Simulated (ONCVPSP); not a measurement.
**Pseudopotential generation for Mg: ONCV, PBE**

Do these settings give a usable potential? It is generated, then checked for transferability, scattering, ghosts and hardness.

Program: ONCVPSP 4.0.1.1 (patched build). Reference atom: PBE, scalar-relativistic, spherical and spin-unpolarised. All values are calculated.

## Step 1: Starting point

The settings as typed:

- element: magnesium (Mg, Z = 12)
- type: optimised norm-conserving Vanderbilt (ONCV)
- frozen core: [He] 2s2
- valence charge: 8
- reference configuration: 2p6 3s2
- partial waves: 3s: rc 2.10 bohr, ncon 3, nbas 6, qcut 3.2 1/bohr, 1 projector; 2p: rc 0.65 bohr, ncon 3, nbas 6, qcut 22.2 1/bohr, 2 projectors, debl 0.6 Ha; d scattering state at 0.31 Ha: rc 2.25 bohr, ncon 4, nbas 7, qcut 4.4 1/bohr, 2 projectors, debl 0.5 Ha
- local potential: polynomial inside 0.55 bohr (lpopt 4, dvloc0 0 Ha)
- core correction: Teter function, fcfact 2.5, rcfact 1.45

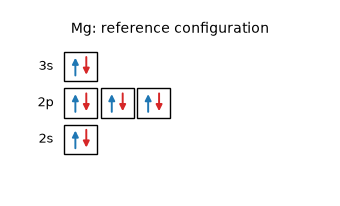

The outer shells as boxes. The arrows follow Hund's rule for the drawing; the calculation itself is spin-unpolarised.

## Step 2: The generation run

Mg.dat

```
# ATOM AND REFERENCE CONFIGURATION
# atsym  z   nc   nv     iexc    psfile
  Mg 12.00    2    2        4      upf
#
#   n    l    f
    1    0    2.00
    2    0    2.00
    2    1    6.00
    3    0    2.00
#
# PSEUDOPOTENTIAL AND OPTIMIZATION
# lmax
    2
#
#   l,   rc,      ep,       ncon, nbas, qcut
    0    2.10    0.00    3    6    3.20
    1    0.65    0.00    3    6   22.20
    2    2.25    0.31    4    7    4.40
#
# LOCAL POTENTIAL
# lloc, lpopt,  rc(5),   dvloc0
    4    4    0.55    0.00
#
# VANDERBILT-KLEINMAN-BYLANDER PROJECTORs
# l, nproj, debl
    0    1    1.90
    1    2    0.60
    2    2    0.50
#
# MODEL CORE CHARGE
# icmod, fcfact, rcfact
    3    2.50    1.45
#
# LOG DERIVATIVE ANALYSIS
# epsh1, epsh2, depsh
   -3.00    5.00    0.02
#
# OUTPUT GRID
# rlmax, drl
    6.00    0.01
#
# TEST CONFIGURATIONS
# ncnf
    4
# nvcnf
#   n    l    f
    2
    2    1    6.00
    3    0    1.00
#
    2
    2    1    6.00
    3    0    0.00
#
    2
    2    1    6.00
    3    0    1.50
#
    3
    2    1    6.00
    3    0    1.00
    3    1    1.00
#
```

Command:

```sh
$ oncvpsp.x < Mg.dat > Mg.out
```

What the program wrote to Mg.out (without the consistency checks and plot data):

```text
ONCVPSP  (Optimized Norm-Conservinng Vanderbilt PSeudopotential)
scalar-relativistic version 4.0.1.1, modified

#   n    l    f        energy (Ha)
    1    0    2.00    -4.6291303E+01
    2    0    2.00    -2.9342667E+00
    2    1    6.00    -1.7130252E+00
    3    0    2.00    -1.7292380E-01

Reference configufation results
  iterations    25
  all-electron total energy (Ha)   -2.00279817D+02

Begin loop to  construct optimized pseudo wave functions
and semi-local pseudopoentials for all angular momenta

Calculating optimized projector #   1

 for l=   0

    Fraction of norm inside rc  0.206978
    Optimizing pswf for qcut=   3.19 a_B^-1,  ecut=   5.10 Ha
    Residual kinetic energy error=  1.05D-04 Ha

    Energy error per electron        Cutoff
         Ha          eV             Ha
         0.01000     0.27211        1.98
         0.00100     0.02721        3.63
         0.00010     0.00272        5.40
         0.00001     0.00027       16.42

WARNING wellstate: negative energy specified for n= 3 l=  1
WARNING scattering state with energy  0.25000000
WARNING will be used for the first projector

   Wellstate for l =  1  n =  3
     eigenvalue =   0.2500
     asymptotic potential =   0.7500
     half-point radius =  3.4518

Calculating optimized projector #   1

 for l=   1

    Fraction of norm inside rc  0.538782
    Optimizing pswf for qcut=  22.23 a_B^-1,  ecut= 247.13 Ha
    Residual kinetic energy error=  3.96D-07 Ha

    Energy error per electron        Cutoff
         Ha          eV             Ha
         0.01000     0.27211      126.55
         0.00100     0.02721      162.96
         0.00010     0.00272      191.42
         0.00001     0.00027      216.00

Calculating optimized projector #   2

 for l=   1

    Fraction of norm inside rc  0.039248
    Optimizing pswf for qcut=  22.23 a_B^-1,  ecut= 247.13 Ha
    Residual kinetic energy error=  3.55D-08 Ha

    Energy error per electron        Cutoff
         Ha          eV             Ha
         0.01000     0.27211       85.54
         0.00100     0.02721      129.99
         0.00010     0.00272      166.60
         0.00001     0.00027      195.81

   Wellstate for l =  2  n =  3
     eigenvalue =   0.3100
     asymptotic potential =   0.8100
     half-point radius =  4.7221

   Wellstate for l =  2  n =  4
     eigenvalue =   0.8100
     asymptotic potential =   1.3100
     half-point radius =  5.4709

Calculating optimized projector #   1

 for l=   2

    Fraction of norm inside rc  0.170013
    Optimizing pswf for qcut=   4.40 a_B^-1,  ecut=   9.68 Ha
    Residual kinetic energy error=  1.04D-04 Ha

    Energy error per electron        Cutoff
         Ha          eV             Ha
         0.01000     0.27211        3.21
         0.00100     0.02721        6.73
         0.00010     0.00272        9.80
         0.00001     0.00027       28.98

Calculating optimized projector #   2

 for l=   2

    Fraction of norm inside rc  0.247927
    Optimizing pswf for qcut=   4.40 a_B^-1,  ecut=   9.68 Ha
    Residual kinetic energy error=  4.76D-04 Ha

    Energy error per electron        Cutoff
         Ha          eV             Ha
         0.01000     0.27211        5.46
         0.00100     0.02721        8.73
         0.00010     0.00272       11.95
         0.00001     0.00027       24.93

Construct Vanderbilt / Kleinmman-Bylander projectors

B matrix Hermiticity error, ll=   1
   1   2    1.5169E-04

  Orthonormal projector coefficients -2.2254E+01 -4.1838E+00

B matrix Hermiticity error, ll=   2
   1   2    6.4626E-06

  Orthonormal projector coefficients -7.5031E+00 -2.4302E+00

Model core correction analysis
  based on d2Exc/dn_idn_j

d2excae - all-electron derivatives

   -6.473495D-02   -3.115127D-03
   -3.114430D-03   -3.726933D-02

d2excps - pseudofunction derivatives with no core correction

   -8.118443D-02   -2.469304D-03
   -2.468424D-03   -3.783250D-02

rms 2nd derivative error    8.242223E-03

rmatch, rhocmatch    0.2255   71.3675

Teter function model core charge with specified parameters

d2excps - pseudofunction derivatives with core correction

   -8.010985D-02   -2.469074D-03
   -2.468196D-03   -3.783250D-02

rms 2nd derivative error    7.706163E-03

Pseudoatom total energy  -38.103865

Diagnostic tests using Vanderbilt-Kleinman-Bylander pseudopotentials
  1 or more projectors used as specified by nproj input data

   l    rcore       rmatch      e in        delta e   norm test  slope test

   0   2.1121845   2.1763150  -0.1729238   0.0000035   1.0000119   0.9999287

   1   0.6500244   0.6697605  -1.7130252  -0.0000898   1.0001234   1.0001632
   1   0.6500244   0.6697605   0.2500000  -0.0000622   1.0002951   1.0002951

   2   2.2558469   2.3243393   0.3100000   0.0000031   1.0000241   1.0000241
   2   2.2558469   2.3243393   0.8100000   0.0000041   1.0000721   1.0000721

 Testing for bound ghosts
   n   l    E NL Schr. Eq   E Basis Diag.   E Cutoff

       0                       -3.462895     16.78  WARNING - GHOST(-)
   1   0       -0.172920       -0.159492     16.78

   2   1       -1.713115       -1.666180    363.48

 Testing for highly-localized positive-energy ghosts
       l    <radius>/rc     E Basis Diag.   E Cutoff

       2        0.537045        1.310202     50.21  WARNING - GHOST(+)

Test configuration 0

   n   l     f        eae           eps        diff
   1   0  2.0000  -46.29130288
   2   0  2.0000   -2.93426666
   2   1  6.0000   -1.71302518   -1.71311500   -8.98D-05
   3   0  2.0000   -0.17292380   -0.17292025    3.55D-06

    Total energies and differences
      AE_ref= -2.00279817D+02  AE_tst= -2.00279817D+02  dif=  0.00D+00
      PS_ref= -3.81038650D+01  PS_tst= -3.81038650D+01  dif=  3.55D-14
      PSP excitation error= -3.55D-14

Test configuration 1

   n   l     f        eae           eps        diff
   1   0  2.0000  -46.63013699
   2   0  2.0000   -3.26756754
   2   1  6.0000   -2.04605563   -2.04161048    4.45D-03
   3   0  1.0000   -0.41813532   -0.41750026    6.35D-04

    Total energies and differences
      AE_ref= -2.00279817D+02  AE_tst= -1.99987287D+02  dif=  2.93D-01
      PS_ref= -3.81038650D+01  PS_tst= -3.78115399D+01  dif=  2.92D-01
      PSP excitation error=  2.05D-04

Test configuration 2

   n   l     f        eae           eps        diff
   1   0  2.0000  -47.04686345
   2   0  2.0000   -3.67376858
   2   1  6.0000   -2.45137639   -2.43742099    1.40D-02

    Total energies and differences
      AE_ref= -2.00279817D+02  AE_tst= -1.99435128D+02  dif=  8.45D-01
      PS_ref= -3.81038650D+01  PS_tst= -3.72614190D+01  dif=  8.42D-01
      PSP excitation error=  2.24D-03

Test configuration 3

   n   l     f        eae           eps        diff
   1   0  2.0000  -46.45005748
   2   0  2.0000   -3.09087706
   2   1  6.0000   -1.86953323   -1.86783784    1.70D-03
   3   0  1.5000   -0.29104377   -0.29088334    1.60D-04

    Total energies and differences
      AE_ref= -2.00279817D+02  AE_tst= -2.00164272D+02  dif=  1.16D-01
      PS_ref= -3.81038650D+01  PS_tst= -3.79883511D+01  dif=  1.16D-01
      PSP excitation error=  3.05D-05

Test configuration 4

   n   l     f        eae           eps        diff
   1   0  2.0000  -46.36912626
   2   0  2.0000   -3.01051320
   2   1  6.0000   -1.78881336   -1.78268053    6.13D-03
   3   0  1.0000   -0.20841368   -0.20824060    1.73D-04
   3   1  1.0000   -0.07609841   -0.07605051    4.79D-05

    Total energies and differences
      AE_ref= -2.00279817D+02  AE_tst= -2.00151513D+02  dif=  1.28D-01
      PS_ref= -3.81038650D+01  PS_tst= -3.79756197D+01  dif=  1.28D-01
      PSP excitation error=  5.85D-05
```

Run time: 2.4 s. Hardware: 1 thread of Intel Xeon 6975P-C, shared host.

The projector energies used in the p channel were -1.713, 0.250 Ha; the program set a typed value aside.

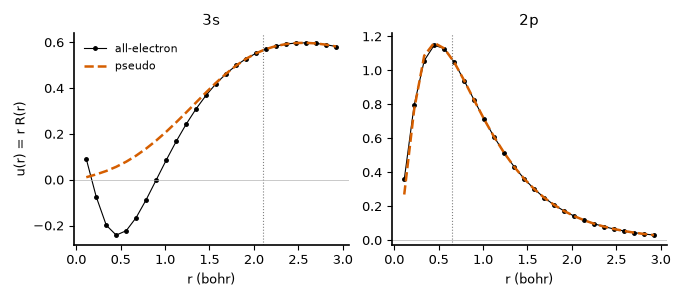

Bound waves of the atom and their pseudo partners (3s, 2p), with the matching radii dotted. The curves join 26 sampled radii.

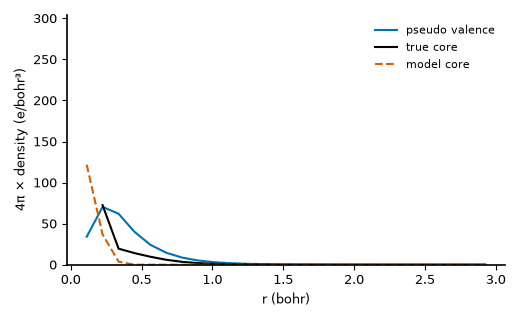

Valence density, true core and model core. The true core is left out near the nucleus, where the program caps it.

## Step 3: Transferability, from the output's test configurations

Excitation and ionisation energies from 2p6 3s2, with the error of the potential.

| valence configuration | charge | ΔE all-electron (eV) | error AE − PS (meV) |
| --- | --- | --- | --- |
| 2p6 3s1 | +1 | 7.960 | +5.6 |
| 2p6 3s0 | +2 | 22.985 | +61 |
| 2p6 3s1.5 | +0.5 | 3.144 | +0.8 |
| 2p6 3s1 3p1 | 0 | 3.491 | +1.6 |

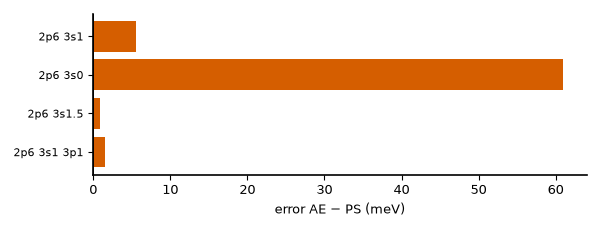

Error of the potential in each test configuration.

## Step 4: Logarithmic derivatives

Taken from the files of the generation run. The phase is arctan(r·R′/R) of the radial function R, unwrapped, with energies in Ha. A pole is an energy at which the radial function vanishes at the test radius. The pseudo phase is shifted by a multiple of π to meet the all-electron one at the reference energy. Levels narrower than the energy grid can be missing from the poles. The last column is the largest difference on the grid between −0.5 and +0.5 Ha.

| channel | radius (bohr) | reference (Ha) | poles AE | poles PS | window around the reference with phases within 0.05 rad (Ha) | largest difference near zero (rad) |
| --- | --- | --- | --- | --- | --- | --- |
| s | 2.14 | -0.17 | -2.92, 1.60 | 1.42 | -2.8 to 1.7 | 0.007 |
| p | 0.66 | -1.71 | 4.59 | 4.59 | the whole range | 0.000 |
| d | 2.28 | 0.31 | 1.77 | 1.28, 1.83 | below 1.3 | 0.000 |

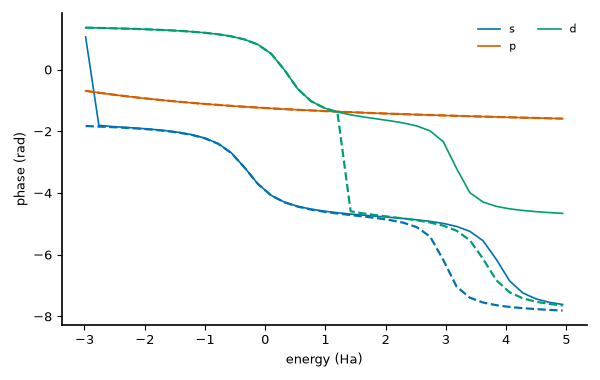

Phases by channel: all-electron solid, pseudo dashed.

## Step 5: Plane-wave cutoff and ghosts

Read off the output, the cutoffs (Ha) at which the residual kinetic energy of the hardest occupied pseudo-wave falls to 1 and 0.1 mHa per electron: 163 Ha and 191 Ha.

The program's own ghost test: GHOST(-) flagged for s at -94.2 eV; GHOST(+) flagged for d at 35.7 eV.

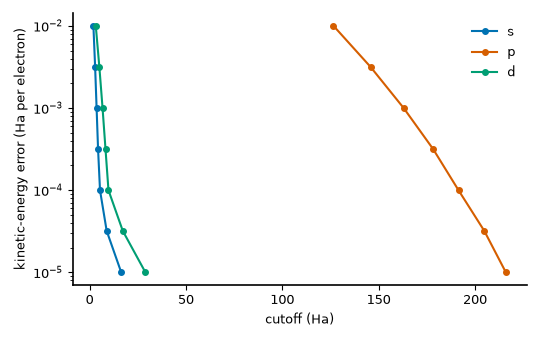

Convergence profile of the first projector's wave in each channel.

## Step 6: Summary of results

| quantity | value |
| --- | --- |
| cutoffs for 1 and 0.1 mHa per electron, occupied waves | 163 Ha and 191 Ha |
| bound ghosts | s at -94.23 eV |
| GHOST(+) flags | d at 36 eV |
| largest test error (AE − PS) | +61 meV, for 2p6 3s0 |
| largest phase difference near zero energy, channels read | 0.007 rad |
| rms error of d²Exc/dn², without and with the model core | 8.24 and 7.71 mHa |
| projector energies reset by the program | p: -1.713, 0.250 Ha |

What this shows: A bound ghost (s) makes it unfit for use: electrons can fall into a state that the atom doesn't have. By total energies transferability is fair: the largest error is 61 meV on 23.0 eV, for 2p6 3s0. It counts as very hard, with 163 Ha needed at the looser tolerance. At the looser tolerance the 2p wave is the slowest; 3s needs 4 Ha. Near zero energy the phases of the channels with partial waves agree within 0.007 rad. The program also flags highly localised states, GHOST(+) (d).
